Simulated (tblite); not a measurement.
# Geometry relaxation, with input and output: CH₂ClGeN

System: CH₂ClGeN, SMILES N#[C][GeH2][Cl].
Method: GFN2-xTB geometry optimisation, gas phase (tblite 0.8.0).

It belongs to a series of runs on one base structure; here: H on Ge replaced by CN.

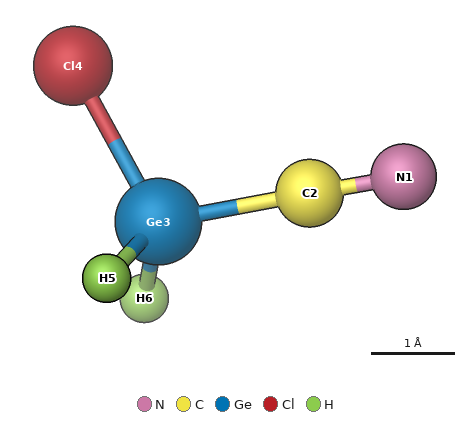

*The input geometry (ball-and-stick view, seen at a tilt; atoms are numbered from 1 in the order of the input). Sticks mark near contacts.*

Summary:

| quantity | value |
| --- | --- |
| outcome | converged |
| total energy | −341.4550 eV |
| hardware | 1 CPU thread, shared host |
| peak memory | 0.18 GiB |

Input:
```
{"job": {"kind": "relax", "xc": "GFN2-xTB", "basis": "xTB"}, "charge": 0, "multiplicity": 1}
N      2.521100     0.194400    -0.007600
C      1.358400     0.066800    -0.011900
Ge    -0.508500    -0.161900     0.008800
Cl    -1.471300     1.790800    -0.106700
H     -0.949000    -0.878400     1.317200
H     -0.947500    -1.009700    -1.221400
```

The first line tells a small driver script what to run in tblite; the rest is the geometry in Å.

Launch command:
```bash
OMP_NUM_THREADS=1 python <driver script> task.json out
```

The program's output:
```
step      E/eV     max force
  0    -341.30342    3.634
  1    -341.05147   11.315
  2    -341.41436    0.721
  3    -341.43255    0.514
  4    -341.44801    0.280
  5    -341.45029    0.232
  6    -341.45407    0.057
  7    -341.45418    0.046
  8    -341.45460    0.125
  9    -341.45487    0.133
 10    -341.45502    0.060
 11    -341.45504    0.013
 12    -341.45505    0.007
```

Trajectory as extended XYZ (Å, eV, eV/Å), 13 frames, from step=0 to step=12:
```
6
Properties=species:S:1:pos:R:3:forces:R:3 step=0 energy=-341.30342
N     2.5211    0.1944   -0.0076   -2.9430  -0.3250  -0.0270
C     1.3584    0.0668   -0.0119    3.6100   0.4190   0.0420
Ge   -0.5085   -0.1619    0.0088   -1.7440   0.2030  -0.0670
Cl   -1.4713    1.7908   -0.1067    0.5400  -0.9230   0.0660
H    -0.9490   -0.8784    1.3172    0.2720   0.2950  -0.4450
H    -0.9475   -1.0097   -1.2214    0.2660   0.3300   0.4310
6
Properties=species:S:1:pos:R:3:forces:R:3 step=1 energy=-341.05147
N     2.4790    0.1897   -0.0080   10.9090   1.1880   0.0140
C     1.4100    0.0728   -0.0113  -11.2490  -1.2230   0.0100
Ge   -0.5335   -0.1590    0.0078   -0.3630   0.2820  -0.0580
Cl   -1.4635    1.7776   -0.1058    0.3770  -0.7080   0.0520
H    -0.9452   -0.8742    1.3109    0.1670   0.2220  -0.3200
H    -0.9438   -1.0049   -1.2152    0.1590   0.2390   0.3020
6
Properties=species:S:1:pos:R:3:forces:R:3 step=2 energy=-341.41436
N     2.5147    0.1936   -0.0080   -0.4030  -0.0480  -0.0160
C     1.3746    0.0690   -0.0111    0.3400   0.0490   0.0350
Ge   -0.5390   -0.1574    0.0074   -0.6160   0.1810  -0.0440
Cl   -1.4608    1.7727   -0.1054    0.3470  -0.6300   0.0470
H    -0.9439   -0.8726    1.3086    0.1710   0.2170  -0.3050
H    -0.9425   -1.0032   -1.2130    0.1620   0.2310   0.2830
6
Properties=species:S:1:pos:R:3:forces:R:3 step=3 energy=-341.43255
N     2.5139    0.1934   -0.0083   -0.2460  -0.0310  -0.0130
C     1.3751    0.0693   -0.0106    0.0260   0.0130   0.0320
Ge   -0.5502   -0.1544    0.0067   -0.2760   0.1080  -0.0280
Cl   -1.4549    1.7621   -0.1047    0.2450  -0.4500   0.0360
H    -0.9410   -0.8690    1.3035    0.1300   0.1790  -0.2360
H    -0.9398   -0.9994   -1.2082    0.1200   0.1810   0.2090
6
Properties=species:S:1:pos:R:3:forces:R:3 step=4 energy=-341.44801
N     2.5096    0.1928   -0.0089   -0.1070  -0.0170  -0.0090
C     1.3718    0.0694   -0.0091   -0.2780  -0.0220   0.0220
Ge   -0.5674   -0.1488    0.0052    0.2590  -0.0760   0.0060
Cl   -1.4426    1.7396   -0.1029    0.0290  -0.0400   0.0100
H    -0.9346   -0.8605    1.2919    0.0530   0.0870  -0.0760
H    -0.9338   -0.9906   -1.1978    0.0430   0.0680   0.0470
6
Properties=species:S:1:pos:R:3:forces:R:3 step=5 energy=-341.45029
N     2.5066    0.1924   -0.0091   -0.1100  -0.0160  -0.0080
C     1.3687    0.0692   -0.0086   -0.2100  -0.0170   0.0190
Ge   -0.5655   -0.1493    0.0052    0.2200  -0.0720   0.0040
Cl   -1.4410    1.7368   -0.1026    0.0170  -0.0110   0.0080
H    -0.9332   -0.8584    1.2897    0.0460   0.0680  -0.0470
H    -0.9326   -0.9887   -1.1961    0.0380   0.0480   0.0230
6
Properties=species:S:1:pos:R:3:forces:R:3 step=6 energy=-341.45407
N     2.4951    0.1908   -0.0097   -0.0560  -0.0070  -0.0040
C     1.3572    0.0685   -0.0070    0.0330   0.0020   0.0080
Ge   -0.5557   -0.1527    0.0051   -0.0440  -0.0150  -0.0090
Cl   -1.4366    1.7302   -0.1016    0.0110   0.0210   0.0050
H    -0.9284   -0.8516    1.2836    0.0270   0.0060   0.0410
H    -0.9285   -0.9832   -1.1919    0.0280  -0.0080  -0.0410
6
Properties=species:S:1:pos:R:3:forces:R:3 step=7 energy=-341.45418
N     2.4951    0.1908   -0.0098   -0.0290  -0.0040  -0.0040
C     1.3574    0.0685   -0.0069   -0.0070  -0.0020   0.0080
Ge   -0.5564   -0.1528    0.0050   -0.0300  -0.0130  -0.0060
Cl   -1.4366    1.7307   -0.1016    0.0120   0.0160   0.0040
H    -0.9282   -0.8517    1.2843    0.0270   0.0080   0.0350
H    -0.9282   -0.9835   -1.1926    0.0270  -0.0060  -0.0370
6
Properties=species:S:1:pos:R:3:forces:R:3 step=8 energy=-341.45460
N     2.4932    0.1905   -0.0101    0.0660   0.0070  -0.0020
C     1.3563    0.0682   -0.0062   -0.1240  -0.0150   0.0030
Ge   -0.5593   -0.1541    0.0043    0.0080   0.0010   0.0050
Cl   -1.4356    1.7325   -0.1012    0.0120  -0.0010   0.0040
H    -0.9258   -0.8511    1.2877    0.0190   0.0110   0.0130
H    -0.9257   -0.9841   -1.1962    0.0190  -0.0020  -0.0230
6
Properties=species:S:1:pos:R:3:forces:R:3 step=9 energy=-341.45487
N     2.4905    0.1902   -0.0105    0.0830   0.0090   0.0000
C     1.3537    0.0678   -0.0054   -0.1320  -0.0170  -0.0030
Ge   -0.5614   -0.1555    0.0039    0.0200   0.0110   0.0110
Cl   -1.4341    1.7334   -0.1007    0.0090  -0.0090   0.0020
H    -0.9229   -0.8497    1.2905    0.0090   0.0070   0.0000
H    -0.9227   -0.9842   -1.1994    0.0100  -0.0020  -0.0110
6
Properties=species:S:1:pos:R:3:forces:R:3 step=10 energy=-341.45502
N     2.4880    0.1898   -0.0108    0.0400   0.0050   0.0020
C     1.3508    0.0674   -0.0047   -0.0590  -0.0090  -0.0070
Ge   -0.5626   -0.1564    0.0036    0.0120   0.0120   0.0100
Cl   -1.4325    1.7335   -0.1002    0.0030  -0.0070   0.0010
H    -0.9203   -0.8483    1.2923    0.0000   0.0010  -0.0030
H    -0.9201   -0.9840   -1.2018    0.0040  -0.0020  -0.0020
6
Properties=species:S:1:pos:R:3:forces:R:3 step=11 energy=-341.45504
N     2.4874    0.1897   -0.0108    0.0060   0.0010   0.0020
C     1.3499    0.0673   -0.0047   -0.0100  -0.0030  -0.0070
Ge   -0.5625   -0.1564    0.0037    0.0030   0.0070   0.0050
Cl   -1.4322    1.7332   -0.1001    0.0010  -0.0010   0.0000
H    -0.9199   -0.8480    1.2924   -0.0020  -0.0020  -0.0010
H    -0.9196   -0.9839   -1.2020    0.0030  -0.0020   0.0000
6
Properties=species:S:1:pos:R:3:forces:R:3 step=12 energy=-341.45505
N     2.4874    0.1898   -0.0108   -0.0040   0.0000   0.0020
C     1.3498    0.0672   -0.0049    0.0030  -0.0010  -0.0060
Ge   -0.5624   -0.1562    0.0039   -0.0010   0.0030   0.0020
Cl   -1.4322    1.7331   -0.1001    0.0000   0.0010   0.0000
H    -0.9200   -0.8480    1.2922   -0.0020  -0.0020   0.0000
H    -0.9196   -0.9839   -1.2019    0.0040  -0.0010   0.0010
```

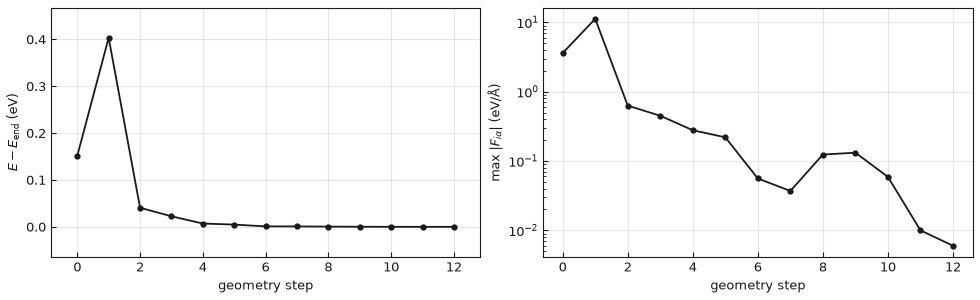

*Progress of the relaxation, step by step (steps are counted from 0).*

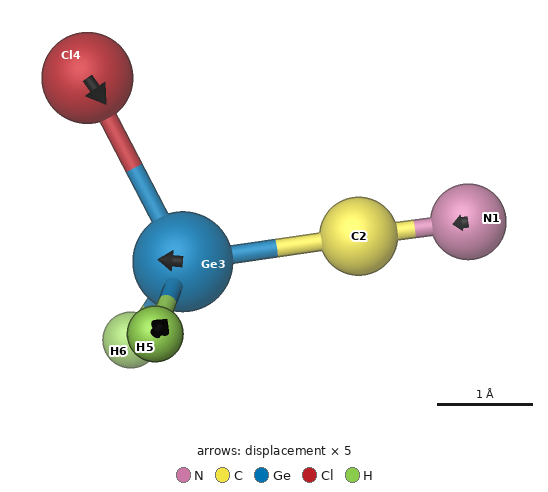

*The starting structure with the displacements as black arrows, magnified 5 times (ball-and-stick view, seen on its broad side). The two geometries are laid on each other by the best rigid fit.*

After 12 geometry steps the energy has fallen by 0.152 eV. The largest force component goes from 3.6 to 0.006 eV/Å. The largest move after the best rigid fit is that of Cl4, 0.070 Å. Largest moves by element: Cl 0.070 Å, Ge 0.054 Å, H 0.049 Å, N 0.034 Å, C 0.011 Å. Distances before and after: Ge3–Cl4 2.180 → 2.083 Å, Ge3–H5 1.555 → 1.505 Å, C2–Ge3 1.881 → 1.925 Å, N1–C2 1.170 → 1.144 Å. Among the angles that change: C2–Ge3–H5 110.3° → 107.0°, H5–Ge3–H6 109.5° → 112.1°. (Atoms are counted from 1 in the order of the input.)

Timing: the GFN2-xTB geometry optimisation behind this (6 atoms in its input) needed 0.05 s of wall time on one thread of Arm Neoverse V1. The machine was shared with other jobs.
